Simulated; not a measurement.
```yaml
atoms:
  - { symbol: Br, position_ang: [-3.4560, 1.6130, -2.6380] }
  - { symbol: Ge, position_ang: [-2.1087, 0.5808, 0.6937] }
  - { symbol: Si, position_ang: [-1.8920, 2.1096, -1.1163] }
  - { symbol: H, position_ang: [-3.5101, 0.7150, 1.3119] }
  - { symbol: H, position_ang: [-1.9152, -0.8544, 0.1772] }
  - { symbol: H, position_ang: [-1.0496, 0.8770, 1.7727] }
  - { symbol: H, position_ang: [-0.5586, 2.0024, -1.7769] }
  - { symbol: H, position_ang: [-2.1074, 3.5201, -0.6804] }
```

Geometry: PBE0-D3(BJ)/def2-SVP.

These are results of isolated molecule in a Gaussian basis; Kohn-Sham density functional theory, functional PBE0, not measurements.

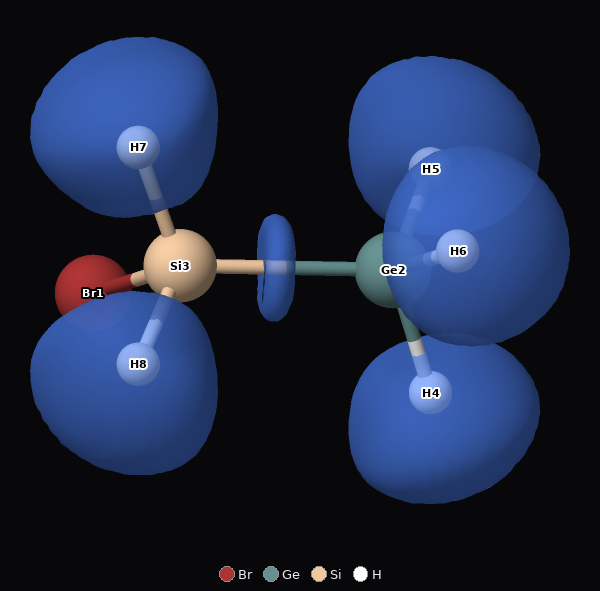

BrGeH$_{5}$Si (SMILES [GeH3][SiH2]Br). Isosurface of the ELF at 0.9 (blue), seen from one side. Core shells and regions of very low density are left out.

What do the ELF domains correspond to?

Answer. The surface consists of one region between bonded Ge–Si atoms (shared pairs) and five regions around hydrogen nuclei.

Values along some short contacts:
Si–Br (2.24 Å): the ELF peaks at about 0.85 between the atoms, as expected for a polar covalent bond. Si–Ge (2.38 Å): the ELF peaks at about 0.95 between the atoms (a shared electron pair).

Cost: the run behind this (8 atoms in its input) took 6 s on 2 threads of Intel Xeon Platinum 8488C (Sapphire Rapids). Command: `dft run input.yaml --threads 2 --pin off --max-ram 4350MiB --events-out events.jsonl --progress --plain --runs-dir runs`. The host was shared with other jobs. The program was a development build.
